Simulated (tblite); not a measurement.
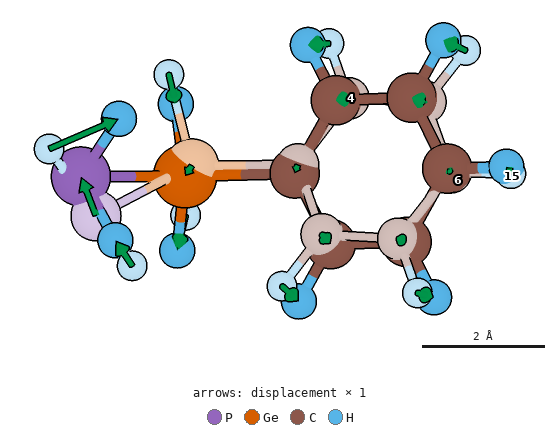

This is a relaxation of C₆H₉GeP. The starting structure is drawn faded, the final one solid; green arrows show the displacements, at their true length. The two geometries are superimposed by the best rigid fit.

A ball-and-stick model, seen at a tilt.

These are results of GFN2-xTB geometry optimisation, gas phase in tblite 0.8.0, not measurements. 

Question: Atoms of which element are displaced furthest, and by how much?

Answer: Hydrogen: up to 1.28 Å, against 0.70 Å for phosphorus.

Question: Describe the change and its energy.

Answer: The energy falls by 87.0 kJ/mol in 96 geometry steps. The atom that moves furthest after the best rigid fit is an H atom (1.28 Å). Largest moves by element: H 1.28 Å, P 0.70 Å, C 0.35 Å, Ge 0.21 Å. Some distances before and after: H–P 1.464 → 1.389 Å, C–Ge 1.900 → 1.967 Å, Ge–H 1.571 → 1.511 Å, Ge–H 1.548 → 1.512 Å. Bond angles that change, for instance: Ge–P–H 111.7° → 92.3°, H–P–H 110.8° → 92.1°, Ge–P–H 109.9° → 92.7°. Among other motions, torsion angles change about C–Ge by about 40°.
